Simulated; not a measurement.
**Run report: CH₇GaN₂O, molecular dynamics (part 1 of 4)**

CH₇GaN₂O, computed with RKS PBE/def2-SVP.

It belongs to a series of runs on one base structure; here: dynamics from the start. Figures and captions count atoms from 1; the log counts them from 0 in places.

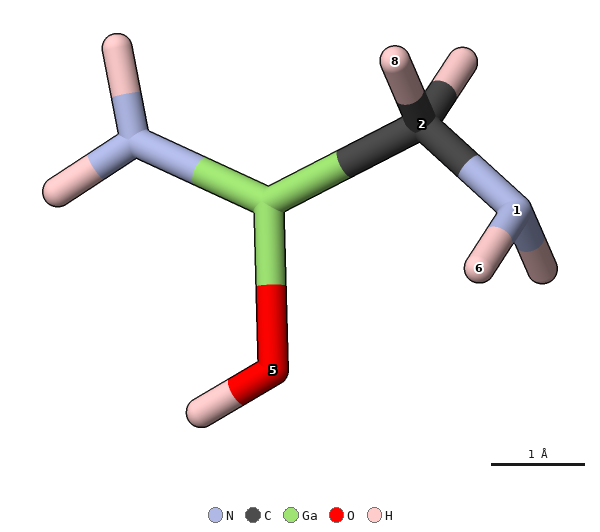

Figure 1. The structure as given in the input (stick view, seen at a tilt; atoms are numbered from 1 in the order of the input). Sticks mark near contacts. Bond lengths as drawn: C–Ga 2.01 Å, C–H 1.11 Å, C–N 1.46 Å, Ga–N 1.84 Å, Ga–O 1.82 Å, H–N 1.02 to 1.03 Å and H–O 0.97 Å.

**Input**
```yaml
crystal:
  periodic: [false, false, false]
  atoms:
    - { symbol: "N", position_ang: [-1.897577, 0.925406, 0.941793] }
    - { symbol: C, position_ang: [-1.087713, -0.292591, 0.86541] }
    - { symbol: Ga, position_ang: [0.552378, -0.156745, -0.28048] }
    - { symbol: "N", position_ang: [1.75308, -1.405038, -0.895642] }
    - { symbol: O, position_ang: [0.782849, 1.548788, -0.881602] }
    - { symbol: H, position_ang: [-1.317735, 1.70816, 1.27205] }
    - { symbol: H, position_ang: [-2.187668, 1.210356, -0.002918] }
    - { symbol: H, position_ang: [-0.778242, -0.595176, 1.888998] }
    - { symbol: H, position_ang: [-1.713404, -1.133291, 0.496307] }
    - { symbol: H, position_ang: [2.617603, -1.165732, -1.385833] }
    - { symbol: H, position_ang: [1.796531, -2.354803, -0.521959] }
    - { symbol: H, position_ang: [1.556897, 1.655565, -1.462123] }
basis:
  gaussian: { orbitals: def2-SVP }
hamiltonian:
  xc: pbe
md:
  timestep: 0.5
  n_steps: 166
  ensemble: nvt_langevin
  temperature: 50.0
  initial_velocities: maxwell_boltzmann
  seed: 298471
  friction: 0.005
  temperature_schedule:
    - { n_steps: 41, end_temperature: 50.0 }
    - { n_steps: 125, end_temperature: 10.0 }
scf:
  lower_state_search: "off"
```

Hardware: 4 threads of Arm Neoverse N1, 16 GiB of memory available, shared host.

Launch command:
```bash
dft run input.yaml --threads 4 --pin off --max-ram 5120MiB --backend cpu --events-out ev --progress --plain --runs-dir out
```

**The program's output**
```
Engine: dft, aarch64-unknown-linux-gnu
Functional definition: PBE
  parameter kappa = 0.804
  parameter beta = 0.06672455060314922
  exchange = pbe_x(kappa = kappa, mu = beta*pi^2/3)
  correlation = pbe_c(beta = beta)
these checks for a lower state are left out or cut short: stability, starts, cluster_reference, orbital_swaps, neighbouring_geometries, increment
1406 factors; their error is unknown
mean field evaluation 1: about -58507.8497 eV, gradient 1.1e2 eV
mean field evaluation 2: about -58428.4288 eV, gradient 2.1e2 eV
mean field evaluation 4: about -58529.2290 eV, gradient 2.5e1 eV
mean field evaluation 8: about -58530.5866 eV, gradient 3.3e-1 eV
mean field evaluation 16: about -58530.5192 eV, gradient 1.7e-4 eV
mean field -58530.51924816 eV, -2150.9569089590 hartree, gradient 4.8e-6 eV, S^2 0.000000; 0 other end points of the search recorded, 0 dependent functions left out
the calculation of the forces begins
reference -58530.51929041 eV, -2150.9569105117 hartree; 33, 33 occupied and 90, 90 virtual orbitals, 1406 factors
md step     0: t =     0.00 fs  T =    45.8 K (target 50.0 K)  F+E_penalty+E_count = -58530.51924816 eV  E_kin = 0.071093 eV  (20 SCF iters)
these checks for a lower state are left out or cut short: stability, starts, cluster_reference, orbital_swaps, neighbouring_geometries, increment
1406 factors; their error is unknown
mean field -58530.51826326 eV, -2150.9568727647 hartree, gradient 2.5e-6 eV, S^2 0.000000; 0 other end points of the search recorded, 0 dependent functions left out
the calculation of the forces begins
reference -58530.51830550 eV, -2150.9568743168 hartree; 33, 33 occupied and 90, 90 virtual orbitals, 1406 factors
md step     1: t =     0.50 fs  T =    44.7 K (target 50.0 K)  F+E_penalty+E_count = -58530.51826326 eV  E_kin = 0.069310 eV  (22 SCF iters)
[... from here on the SCF iterations and repeated set-up lines of each step are left out, up to the last step ...]
md step     2: t =     1.00 fs  T =    41.2 K (target 50.0 K)  F+E_penalty+E_count = -58530.51559931 eV  E_kin = 0.063942 eV  (22 SCF iters)
md step     3: t =     1.50 fs  T =    40.6 K (target 50.0 K)  F+E_penalty+E_count = -58530.51192986 eV  E_kin = 0.062984 eV  (22 SCF iters)
md step     4: t =     2.00 fs  T =    38.3 K (target 50.0 K)  F+E_penalty+E_count = -58530.50815629 eV  E_kin = 0.059460 eV  (22 SCF iters)
md step     5: t =     2.50 fs  T =    36.0 K (target 50.0 K)  F+E_penalty+E_count = -58530.50534354 eV  E_kin = 0.055856 eV  (22 SCF iters)
md step     6: t =     3.00 fs  T =    37.3 K (target 50.0 K)  F+E_penalty+E_count = -58530.50358209 eV  E_kin = 0.057906 eV  (22 SCF iters)
md step     7: t =     3.50 fs  T =    36.3 K (target 50.0 K)  F+E_penalty+E_count = -58530.50225247 eV  E_kin = 0.056316 eV  (22 SCF iters)
md step     8: t =     4.00 fs  T =    35.8 K (target 50.0 K)  F+E_penalty+E_count = -58530.50062746 eV  E_kin = 0.055561 eV  (22 SCF iters)
md step     9: t =     4.50 fs  T =    34.0 K (target 50.0 K)  F+E_penalty+E_count = -58530.49798701 eV  E_kin = 0.052689 eV  (22 SCF iters)
md step    10: t =     5.00 fs  T =    30.2 K (target 50.0 K)  F+E_penalty+E_count = -58530.49419910 eV  E_kin = 0.046903 eV  (22 SCF iters)
md step    11: t =     5.50 fs  T =    27.5 K (target 50.0 K)  F+E_penalty+E_count = -58530.48974056 eV  E_kin = 0.042710 eV  (22 SCF iters)
md step    12: t =     6.00 fs  T =    25.6 K (target 50.0 K)  F+E_penalty+E_count = -58530.48560709 eV  E_kin = 0.039736 eV  (22 SCF iters)
md step    13: t =     6.50 fs  T =    24.7 K (target 50.0 K)  F+E_penalty+E_count = -58530.48258635 eV  E_kin = 0.038364 eV  (22 SCF iters)
md step    14: t =     7.00 fs  T =    22.8 K (target 50.0 K)  F+E_penalty+E_count = -58530.48116039 eV  E_kin = 0.035298 eV  (22 SCF iters)
md step    15: t =     7.50 fs  T =    21.3 K (target 50.0 K)  F+E_penalty+E_count = -58530.48142352 eV  E_kin = 0.033007 eV  (23 SCF iters)
md step    16: t =     8.00 fs  T =    23.2 K (target 50.0 K)  F+E_penalty+E_count = -58530.48298518 eV  E_kin = 0.035970 eV  (23 SCF iters)
md step    17: t =     8.50 fs  T =    24.4 K (target 50.0 K)  F+E_penalty+E_count = -58530.48487014 eV  E_kin = 0.037822 eV  (23 SCF iters)
md step    18: t =     9.00 fs  T =    24.0 K (target 50.0 K)  F+E_penalty+E_count = -58530.48612218 eV  E_kin = 0.037191 eV  (23 SCF iters)
md step    19: t =     9.50 fs  T =    26.1 K (target 50.0 K)  F+E_penalty+E_count = -58530.48636644 eV  E_kin = 0.040447 eV  (23 SCF iters)
md step    20: t =    10.00 fs  T =    24.6 K (target 50.0 K)  F+E_penalty+E_count = -58530.48555460 eV  E_kin = 0.038183 eV  (23 SCF iters)
md step    21: t =    10.50 fs  T =    23.6 K (target 50.0 K)  F+E_penalty+E_count = -58530.48441758 eV  E_kin = 0.036564 eV  (23 SCF iters)
md step    22: t =    11.00 fs  T =    23.0 K (target 50.0 K)  F+E_penalty+E_count = -58530.48399283 eV  E_kin = 0.035663 eV  (23 SCF iters)
md step    23: t =    11.50 fs  T =    23.9 K (target 50.0 K)  F+E_penalty+E_count = -58530.48489187 eV  E_kin = 0.037129 eV  (22 SCF iters)
md step    24: t =    12.00 fs  T =    26.0 K (target 50.0 K)  F+E_penalty+E_count = -58530.48728101 eV  E_kin = 0.040352 eV  (22 SCF iters)
md step    25: t =    12.50 fs  T =    28.0 K (target 50.0 K)  F+E_penalty+E_count = -58530.49046738 eV  E_kin = 0.043424 eV  (22 SCF iters)
md step    26: t =    13.00 fs  T =    28.4 K (target 50.0 K)  F+E_penalty+E_count = -58530.49298634 eV  E_kin = 0.044069 eV  (22 SCF iters)
md step    27: t =    13.50 fs  T =    28.3 K (target 50.0 K)  F+E_penalty+E_count = -58530.49394149 eV  E_kin = 0.043928 eV  (22 SCF iters)
md step    28: t =    14.00 fs  T =    27.9 K (target 50.0 K)  F+E_penalty+E_count = -58530.49310574 eV  E_kin = 0.043353 eV  (23 SCF iters)
md step    29: t =    14.50 fs  T =    26.7 K (target 50.0 K)  F+E_penalty+E_count = -58530.49082910 eV  E_kin = 0.041440 eV  (23 SCF iters)
md step    30: t =    15.00 fs  T =    24.1 K (target 50.0 K)  F+E_penalty+E_count = -58530.48795402 eV  E_kin = 0.037392 eV  (23 SCF iters)
md step    31: t =    15.50 fs  T =    23.5 K (target 50.0 K)  F+E_penalty+E_count = -58530.48558148 eV  E_kin = 0.036433 eV  (23 SCF iters)
md step    32: t =    16.00 fs  T =    22.9 K (target 50.0 K)  F+E_penalty+E_count = -58530.48442110 eV  E_kin = 0.035516 eV  (23 SCF iters)
md step    33: t =    16.50 fs  T =    23.9 K (target 50.0 K)  F+E_penalty+E_count = -58530.48468156 eV  E_kin = 0.037101 eV  (23 SCF iters)
md step    34: t =    17.00 fs  T =    24.0 K (target 50.0 K)  F+E_penalty+E_count = -58530.48602547 eV  E_kin = 0.037171 eV  (22 SCF iters)
md step    35: t =    17.50 fs  T =    22.9 K (target 50.0 K)  F+E_penalty+E_count = -58530.48757936 eV  E_kin = 0.035583 eV  (23 SCF iters)
md step    36: t =    18.00 fs  T =    23.4 K (target 50.0 K)  F+E_penalty+E_count = -58530.48831784 eV  E_kin = 0.036336 eV  (23 SCF iters)
md step    37: t =    18.50 fs  T =    24.3 K (target 50.0 K)  F+E_penalty+E_count = -58530.48759057 eV  E_kin = 0.037672 eV  (23 SCF iters)
md step    38: t =    19.00 fs  T =    22.8 K (target 50.0 K)  F+E_penalty+E_count = -58530.48551128 eV  E_kin = 0.035329 eV  (23 SCF iters)
md step    39: t =    19.50 fs  T =    22.4 K (target 50.0 K)  F+E_penalty+E_count = -58530.48283017 eV  E_kin = 0.034750 eV  (23 SCF iters)
md step    40: t =    20.00 fs  T =    21.8 K (target 50.0 K)  F+E_penalty+E_count = -58530.48075559 eV  E_kin = 0.033763 eV  (22 SCF iters)
md step    41: t =    20.50 fs  T =    22.8 K (target 50.0 K)  F+E_penalty+E_count = -58530.48022151 eV  E_kin = 0.035324 eV  (23 SCF iters)
md step    42: t =    21.00 fs  T =    23.2 K (target 49.8 K)  F+E_penalty+E_count = -58530.48134296 eV  E_kin = 0.035988 eV  (23 SCF iters)
md step    43: t =    21.50 fs  T =    26.3 K (target 49.5 K)  F+E_penalty+E_count = -58530.48350064 eV  E_kin = 0.040754 eV  (23 SCF iters)
md step    44: t =    22.00 fs  T =    26.8 K (target 49.2 K)  F+E_penalty+E_count = -58530.48522425 eV  E_kin = 0.041598 eV  (22 SCF iters)
md step    45: t =    22.50 fs  T =    27.0 K (target 48.9 K)  F+E_penalty+E_count = -58530.48552916 eV  E_kin = 0.041842 eV  (22 SCF iters)
md step    46: t =    23.00 fs  T =    25.7 K (target 48.6 K)  F+E_penalty+E_count = -58530.48427496 eV  E_kin = 0.039812 eV  (22 SCF iters)
md step    47: t =    23.50 fs  T =    24.0 K (target 48.2 K)  F+E_penalty+E_count = -58530.48188256 eV  E_kin = 0.037291 eV  (22 SCF iters)
md step    48: t =    24.00 fs  T =    22.8 K (target 47.9 K)  F+E_penalty+E_count = -58530.47920002 eV  E_kin = 0.035301 eV  (22 SCF iters)
md step    49: t =    24.50 fs  T =    21.9 K (target 47.6 K)  F+E_penalty+E_count = -58530.47742597 eV  E_kin = 0.033947 eV  (22 SCF iters)
md step    50: t =    25.00 fs  T =    22.0 K (target 47.3 K)  F+E_penalty+E_count = -58530.47728437 eV  E_kin = 0.034180 eV  (23 SCF iters)
md step    51: t =    25.50 fs  T =    24.1 K (target 47.0 K)  F+E_penalty+E_count = -58530.47872839 eV  E_kin = 0.037382 eV  (23 SCF iters)
md step    52: t =    26.00 fs  T =    24.8 K (target 46.6 K)  F+E_penalty+E_count = -58530.48084640 eV  E_kin = 0.038422 eV  (23 SCF iters)
md step    53: t =    26.50 fs  T =    25.4 K (target 46.3 K)  F+E_penalty+E_count = -58530.48240304 eV  E_kin = 0.039443 eV  (22 SCF iters)
md step    54: t =    27.00 fs  T =    25.2 K (target 46.0 K)  F+E_penalty+E_count = -58530.48246142 eV  E_kin = 0.039045 eV  (23 SCF iters)
md step    55: t =    27.50 fs  T =    23.1 K (target 45.7 K)  F+E_penalty+E_count = -58530.48058223 eV  E_kin = 0.035828 eV  (23 SCF iters)
md step    56: t =    28.00 fs  T =    20.4 K (target 45.4 K)  F+E_penalty+E_count = -58530.47748141 eV  E_kin = 0.031618 eV  (23 SCF iters)
md step    57: t =    28.50 fs  T =    17.5 K (target 45.0 K)  F+E_penalty+E_count = -58530.47448096 eV  E_kin = 0.027153 eV  (23 SCF iters)
md step    58: t =    29.00 fs  T =    16.7 K (target 44.7 K)  F+E_penalty+E_count = -58530.47295338 eV  E_kin = 0.025961 eV  (23 SCF iters)
md step    59: t =    29.50 fs  T =    16.2 K (target 44.4 K)  F+E_penalty+E_count = -58530.47336578 eV  E_kin = 0.025056 eV  (23 SCF iters)
md step    60: t =    30.00 fs  T =    16.6 K (target 44.1 K)  F+E_penalty+E_count = -58530.47524417 eV  E_kin = 0.025779 eV  (23 SCF iters)
md step    61: t =    30.50 fs  T =    18.4 K (target 43.8 K)  F+E_penalty+E_count = -58530.47786330 eV  E_kin = 0.028583 eV  (23 SCF iters)
md step    62: t =    31.00 fs  T =    19.7 K (target 43.4 K)  F+E_penalty+E_count = -58530.48003322 eV  E_kin = 0.030493 eV  (23 SCF iters)
md step    63: t =    31.50 fs  T =    19.9 K (target 43.1 K)  F+E_penalty+E_count = -58530.48094464 eV  E_kin = 0.030909 eV  (23 SCF iters)
md step    64: t =    32.00 fs  T =    19.3 K (target 42.8 K)  F+E_penalty+E_count = -58530.48044032 eV  E_kin = 0.030003 eV  (23 SCF iters)
md step    65: t =    32.50 fs  T =    18.9 K (target 42.5 K)  F+E_penalty+E_count = -58530.47906224 eV  E_kin = 0.029286 eV  (23 SCF iters)
md step    66: t =    33.00 fs  T =    17.7 K (target 42.2 K)  F+E_penalty+E_count = -58530.47760610 eV  E_kin = 0.027478 eV  (23 SCF iters)
md step    67: t =    33.50 fs  T =    17.4 K (target 41.8 K)  F+E_penalty+E_count = -58530.47703542 eV  E_kin = 0.026926 eV  (23 SCF iters)
md step    68: t =    34.00 fs  T =    16.2 K (target 41.5 K)  F+E_penalty+E_count = -58530.47762381 eV  E_kin = 0.025080 eV  (23 SCF iters)
md step    69: t =    34.50 fs  T =    16.8 K (target 41.2 K)  F+E_penalty+E_count = -58530.47922286 eV  E_kin = 0.025983 eV  (23 SCF iters)
md step    70: t =    35.00 fs  T =    19.3 K (target 40.9 K)  F+E_penalty+E_count = -58530.48114124 eV  E_kin = 0.029922 eV  (23 SCF iters)
md step    71: t =    35.50 fs  T =    19.7 K (target 40.6 K)  F+E_penalty+E_count = -58530.48238625 eV  E_kin = 0.030531 eV  (23 SCF iters)
md step    72: t =    36.00 fs  T =    20.6 K (target 40.2 K)  F+E_penalty+E_count = -58530.48234491 eV  E_kin = 0.031898 eV  (23 SCF iters)
md step    73: t =    36.50 fs  T =    20.8 K (target 39.9 K)  F+E_penalty+E_count = -58530.48089122 eV  E_kin = 0.032224 eV  (23 SCF iters)
md step    74: t =    37.00 fs  T =    20.1 K (target 39.6 K)  F+E_penalty+E_count = -58530.47840445 eV  E_kin = 0.031215 eV  (23 SCF iters)
md step    75: t =    37.50 fs  T =    19.9 K (target 39.3 K)  F+E_penalty+E_count = -58530.47574201 eV  E_kin = 0.030848 eV  (23 SCF iters)
md step    76: t =    38.00 fs  T =    18.4 K (target 39.0 K)  F+E_penalty+E_count = -58530.47386183 eV  E_kin = 0.028480 eV  (23 SCF iters)
md step    77: t =    38.50 fs  T =    18.1 K (target 38.6 K)  F+E_penalty+E_count = -58530.47310203 eV  E_kin = 0.028075 eV  (23 SCF iters)
md step    78: t =    39.00 fs  T =    19.2 K (target 38.3 K)  F+E_penalty+E_count = -58530.47339651 eV  E_kin = 0.029761 eV  (23 SCF iters)
md step    79: t =    39.50 fs  T =    19.5 K (target 38.0 K)  F+E_penalty+E_count = -58530.47415978 eV  E_kin = 0.030264 eV  (23 SCF iters)
md step    80: t =    40.00 fs  T =    20.2 K (target 37.7 K)  F+E_penalty+E_count = -58530.47472610 eV  E_kin = 0.031277 eV  (23 SCF iters)
md step    81: t =    40.50 fs  T =    20.9 K (target 37.4 K)  F+E_penalty+E_count = -58530.47446719 eV  E_kin = 0.032344 eV  (23 SCF iters)
md step    82: t =    41.00 fs  T =    20.7 K (target 37.0 K)  F+E_penalty+E_count = -58530.47330528 eV  E_kin = 0.032063 eV  (23 SCF iters)
md step    83: t =    41.50 fs  T =    20.3 K (target 36.7 K)  F+E_penalty+E_count = -58530.47176456 eV  E_kin = 0.031469 eV  (23 SCF iters)
md step    84: t =    42.00 fs  T =    19.5 K (target 36.4 K)  F+E_penalty+E_count = -58530.47082924 eV  E_kin = 0.030179 eV  (23 SCF iters)
md step    85: t =    42.50 fs  T =    19.7 K (target 36.1 K)  F+E_penalty+E_count = -58530.47156607 eV  E_kin = 0.030554 eV  (23 SCF iters)
md step    86: t =    43.00 fs  T =    22.0 K (target 35.8 K)  F+E_penalty+E_count = -58530.47430118 eV  E_kin = 0.034110 eV  (23 SCF iters)
md step    87: t =    43.50 fs  T =    25.3 K (target 35.4 K)  F+E_penalty+E_count = -58530.47846393 eV  E_kin = 0.039197 eV  (23 SCF iters)
md step    88: t =    44.00 fs  T =    26.5 K (target 35.1 K)  F+E_penalty+E_count = -58530.48281733 eV  E_kin = 0.041164 eV  (23 SCF iters)
md step    89: t =    44.50 fs  T =    30.3 K (target 34.8 K)  F+E_penalty+E_count = -58530.48653429 eV  E_kin = 0.047020 eV  (23 SCF iters)
md step    90: t =    45.00 fs  T =    32.2 K (target 34.5 K)  F+E_penalty+E_count = -58530.48903682 eV  E_kin = 0.049919 eV  (23 SCF iters)
md step    91: t =    45.50 fs  T =    34.5 K (target 34.2 K)  F+E_penalty+E_count = -58530.49013432 eV  E_kin = 0.053464 eV  (23 SCF iters)
md step    92: t =    46.00 fs  T =    34.0 K (target 33.8 K)  F+E_penalty+E_count = -58530.49056866 eV  E_kin = 0.052780 eV  (23 SCF iters)
md step    93: t =    46.50 fs  T =    35.1 K (target 33.5 K)  F+E_penalty+E_count = -58530.49125257 eV  E_kin = 0.054370 eV  (23 SCF iters)
md step    94: t =    47.00 fs  T =    35.1 K (target 33.2 K)  F+E_penalty+E_count = -58530.49260208 eV  E_kin = 0.054497 eV  (22 SCF iters)
md step    95: t =    47.50 fs  T =    36.6 K (target 32.9 K)  F+E_penalty+E_count = -58530.49438639 eV  E_kin = 0.056731 eV  (22 SCF iters)
md step    96: t =    48.00 fs  T =    37.2 K (target 32.6 K)  F+E_penalty+E_count = -58530.49595036 eV  E_kin = 0.057685 eV  (22 SCF iters)
md step    97: t =    48.50 fs  T =    37.2 K (target 32.2 K)  F+E_penalty+E_count = -58530.49653678 eV  E_kin = 0.057712 eV  (23 SCF iters)
md step    98: t =    49.00 fs  T =    36.9 K (target 31.9 K)  F+E_penalty+E_count = -58530.49558430 eV  E_kin = 0.057309 eV  (23 SCF iters)
md step    99: t =    49.50 fs  T =    35.3 K (target 31.6 K)  F+E_penalty+E_count = -58530.49335336 eV  E_kin = 0.054746 eV  (23 SCF iters)
md step   100: t =    50.00 fs  T =    33.7 K (target 31.3 K)  F+E_penalty+E_count = -58530.49054397 eV  E_kin = 0.052246 eV  (23 SCF iters)
```

Timing: the PBE/def2-SVP dynamics run behind this (12 atoms in its input) needed 4 min of wall time on 4 threads of Arm Neoverse N1. The machine was shared with other jobs. The program was a development build.
